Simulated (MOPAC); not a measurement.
# One shape, several levels: CH3Cl2NSn (SMILES [Cl][Sn]1([Cl])[CH2][NH]1)

Wanted: a comparison of 4 runs (AM1, PM6, PM6-D3H4, PM7) of CH3Cl2NSn. 

The results are computed with MOPAC 23.2.5.

7 further runs of the same task are left out: 3 that didn't finish, 4 set aside as unsound or not needed.

## 1. The molecule

CH3Cl2NSn: 8 atoms, total charge 0, spin state singlet. SMILES: `[Cl][Sn]1([Cl])[CH2][NH]1`. Geometry: a rough force-field guess.

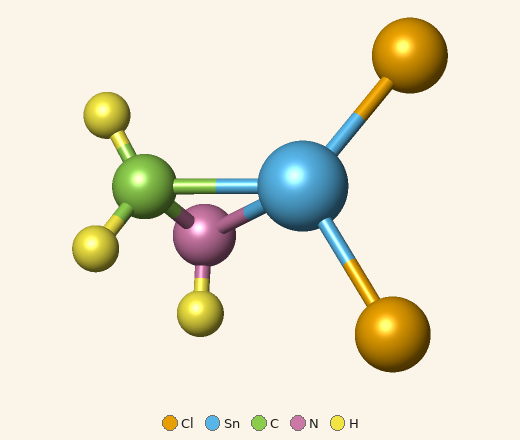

Viewed from a chosen angle; chlorine amber, tin blue, carbon green, nitrogen pink, hydrogen yellow.

## 2. Energy and gradient at AM1 (run 1)

calc.mop reads:

```
AM1 DISP GRADIENTS BONDS 1SCF AUX(PRECISION=6) THREADS=1
gradient of CH3Cl2NSn

Cl -1.032700 1 -2.547500 1 1.047600 1
Sn 0.436000 1 -0.734700 1 0.723500 1
Cl 2.676500 1 -1.326700 1 0.515000 1
C -0.157500 1 1.136200 1 -0.023900 1
N -0.097800 1 0.211900 1 -1.120200 1
H 0.536400 1 1.940900 1 -0.056800 1
H -1.259900 1 1.392800 1 0.215700 1
H -1.009000 1 -0.130100 1 -1.356800 1
```

Run with:

```sh
mopac calc.mop
```

calc.out:

```text
MOPAC v23.2.5
AM1 CALCULATION RESULTS
[...]
           Empirical Formula: C H3 N Cl2 Sn  =     8 atoms
      MOLECULAR POINT GROUP   :   C1
[...]
     SCF FIELD WAS ACHIEVED
[...]
                              SUM =          0.98804 KCAL/MOL = FINAL HEAT OF FORMATION
          TOTAL ENERGY            =      -1189.57292 EV
          ELECTRONIC ENERGY       =      -2929.21432 EV
          CORE-CORE REPULSION     =       1739.64140 EV
          COSMO AREA              =        146.31 SQUARE ANGSTROMS
          COSMO VOLUME            =        141.62 CUBIC ANGSTROMS
          GRADIENT NORM           =        246.25238          =       87.06337 PER ATOM
          IONIZATION POTENTIAL    =          8.481273 EV
          HOMO LUMO ENERGIES (EV) =         -8.481 -2.643
          NO. OF FILLED LEVELS    =         15
          MOLECULAR WEIGHT        =        218.6374         POINT GROUP:  C1
[...]
              NET ATOMIC CHARGES AND DIPOLE CONTRIBUTIONS
  ATOM NO.   TYPE          CHARGE      No. of ELECS.   s-Pop       p-Pop
    1         Cl          -0.405772        7.4058     1.97522     5.43055
    2         Sn           0.811105        3.1889     1.80387     1.38502
    3         Cl          -0.405341        7.4053     1.97327     5.43207
    4          C          -0.028565        4.0286     1.27889     2.74967
    5          N          -0.401401        5.4014     1.69925     3.70215
    6          H           0.171371        0.8286     0.82863
    7          H           0.112152        0.8878     0.88785
    8          H           0.146451        0.8535     0.85355
 DIPOLE           X         Y         Z       TOTAL
 POINT-CHG.    -2.236     6.378     1.052     6.840
 HYBRID        -0.469    -1.410    -1.197     1.908
 SUM           -2.706     4.968    -0.144     5.659
[...]
 * JOB ENDED NORMALLY *
[...]
```

Run time: 0.04 s. Hardware: 1 thread of Arm Neoverse N1, shared host.

## 3. Energy and forces at PM6 (run 2)

calc.mop reads:

```
PM6 1SCF BONDS GRADIENTS DISP AUX(PRECISION=6) THREADS=1
CH3Cl2NSn, PM6

Cl    -1.032700 1    -2.547500 1     1.047600 1
Sn     0.436000 1    -0.734700 1     0.723500 1
Cl     2.676500 1    -1.326700 1     0.515000 1
C     -0.157500 1     1.136200 1    -0.023900 1
N     -0.097800 1     0.211900 1    -1.120200 1
H      0.536400 1     1.940900 1    -0.056800 1
H     -1.259900 1     1.392800 1     0.215700 1
H     -1.009000 1    -0.130100 1    -1.356800 1
```

Run with:

```sh
mopac calc.mop
```

calc.out:

```text
MOPAC v23.2.5
PM6 CALCULATION RESULTS
[...]
           Empirical Formula: C H3 N Cl2 Sn  =     8 atoms
      MOLECULAR POINT GROUP   :   C1
[...]
     SCF FIELD WAS ACHIEVED
[...]
                              SUM =         29.56437 KCAL/MOL = FINAL HEAT OF FORMATION
          TOTAL ENERGY            =       -924.50388 EV
          ELECTRONIC ENERGY       =      -2669.60890 EV
          CORE-CORE REPULSION     =       1745.10503 EV
          COSMO AREA              =        146.31 SQUARE ANGSTROMS
          COSMO VOLUME            =        141.62 CUBIC ANGSTROMS
          GRADIENT NORM           =        114.12366          =       40.34881 PER ATOM
          IONIZATION POTENTIAL    =          8.745779 EV
          HOMO LUMO ENERGIES (EV) =         -8.746 -2.649
          NO. OF FILLED LEVELS    =         15
          MOLECULAR WEIGHT        =        218.6374         POINT GROUP:  C1
[...]
                             CARTESIAN COORDINATES
   1   Cl       -1.032700000    -2.547500000     1.047600000
   2   Sn        0.436000000    -0.734700000     0.723500000
   3   Cl        2.676500000    -1.326700000     0.515000000
   4    C       -0.157500000     1.136200000    -0.023900000
   5    N       -0.097800000     0.211900000    -1.120200000
   6    H        0.536400000     1.940900000    -0.056800000
   7    H       -1.259900000     1.392800000     0.215700000
   8    H       -1.009000000    -0.130100000    -1.356800000
           Empirical Formula: C H3 N Cl2 Sn  =     8 atoms
      MOLECULAR POINT GROUP   :   C1
[...]
 DIPOLE           X         Y         Z       TOTAL
 POINT-CHG.    -1.480     3.630     3.257     5.097
 HYBRID        -0.863    -1.139    -0.982     1.734
 SUM           -2.343     2.492     2.276     4.108
[...]
 * JOB ENDED NORMALLY *
[...]
```

It took 0.04 s on 1 thread of Arm Neoverse N1, shared host.

Run 3 isn't shown in full; the table further down has it.

## 4. Energy and forces at PM7 (run 4)

job.mop reads:

```
PM7 1SCF DISP GRADIENTS BONDS AUX(PRECISION=9) THREADS=1
CH3Cl2NSn, PM7

Cl -1.032700 1 -2.547500 1 1.047600 1
Sn 0.436000 1 -0.734700 1 0.723500 1
Cl 2.676500 1 -1.326700 1 0.515000 1
C -0.157500 1 1.136200 1 -0.023900 1
N -0.097800 1 0.211900 1 -1.120200 1
H 0.536400 1 1.940900 1 -0.056800 1
H -1.259900 1 1.392800 1 0.215700 1
H -1.009000 1 -0.130100 1 -1.356800 1
```

Run with:

```sh
mopac job.mop
```

job.out:

```text
MOPAC v23.2.5
PM7 CALCULATION RESULTS
[...]
           Empirical Formula: C H3 N Cl2 Sn  =     8 atoms
      MOLECULAR POINT GROUP   :   C1
[...]
     SCF FIELD WAS ACHIEVED
[...]
                              SUM =         20.25611 KCAL/MOL = FINAL HEAT OF FORMATION
          TOTAL ENERGY            =       -971.88316 EV
          ELECTRONIC ENERGY       =      -2684.20657 EV
          CORE-CORE REPULSION     =       1712.32341 EV
          COSMO AREA              =        146.31 SQUARE ANGSTROMS
          COSMO VOLUME            =        141.62 CUBIC ANGSTROMS
          GRADIENT NORM           =         93.61911          =       33.09935 PER ATOM
          IONIZATION POTENTIAL    =          9.173470 EV
          HOMO LUMO ENERGIES (EV) =         -9.173 -1.857
          NO. OF FILLED LEVELS    =         15
          MOLECULAR WEIGHT        =        218.6374         POINT GROUP:  C1
[...]
                             CARTESIAN COORDINATES
   1   Cl       -1.032700000    -2.547500000     1.047600000
   2   Sn        0.436000000    -0.734700000     0.723500000
   3   Cl        2.676500000    -1.326700000     0.515000000
   4    C       -0.157500000     1.136200000    -0.023900000
   5    N       -0.097800000     0.211900000    -1.120200000
   6    H        0.536400000     1.940900000    -0.056800000
   7    H       -1.259900000     1.392800000     0.215700000
   8    H       -1.009000000    -0.130100000    -1.356800000
           Empirical Formula: C H3 N Cl2 Sn  =     8 atoms
      MOLECULAR POINT GROUP   :   C1
[...]
 DIPOLE           X         Y         Z       TOTAL
 POINT-CHG.    -1.928     4.366     2.886     5.578
 HYBRID        -0.842    -1.364    -1.041     1.911
 SUM           -2.770     3.002     1.845     4.482
[...]
 * JOB ENDED NORMALLY *
[...]
```

Run time: 0.73 s. Hardware: 1 thread of Arm Neoverse N1, shared host.

## 5. The series

| run | level | task | keywords | heat of formation (kcal/mol) | dipole moment (D) | HOMO energy (eV) | LUMO energy (eV) | wall time |
| --- | --- | --- | --- | --- | --- | --- | --- | --- |
| 1 | AM1 | gradient | BONDS DISP | 0.99 | 5.66 | -8.48 | -2.64 | 0.04 s |
| 2 | PM6 | gradient | BONDS DISP | 29.56 | 4.11 | -8.75 | -2.65 | 0.04 s |
| 3 | PM6-D3H4 (COSMO water) | properties | DISP ENPART MULLIK | 15.65 | 5.34 | -8.50 | -2.27 | 0.06 s |
| 4 | PM7 | gradient | BONDS DISP | 20.26 | 4.48 | -9.17 | -1.86 | 0.73 s |

## 6. Outcome

| quantity | value |
| --- | --- |
| run 4: total energy | -35.71605 Eh |
| run 4: dipole moment | 4.48 D |
| run 4: HOMO energy | -9.17 eV |
| run 4: LUMO energy | -1.86 eV |
| run 4: HOMO–LUMO gap | 7.32 eV |
| run 4: dispersion energy | -3.45 kJ/mol |
| run 4: heat of formation at this unrelaxed shape | 20.3 kcal/mol |
| run 4: largest force on an atom | 2.757 eV/Å |

The dipole moment (its size) runs from 4.11 D (PM6) to 5.66 D (AM1). The HOMO–LUMO gap runs from 5.84 eV (AM1) to 7.32 eV (PM7). Force-field and semi-empirical energies have zeros of their own, so their totals don't compare. All runs together took 0.87 s, the longest 0.73 s.
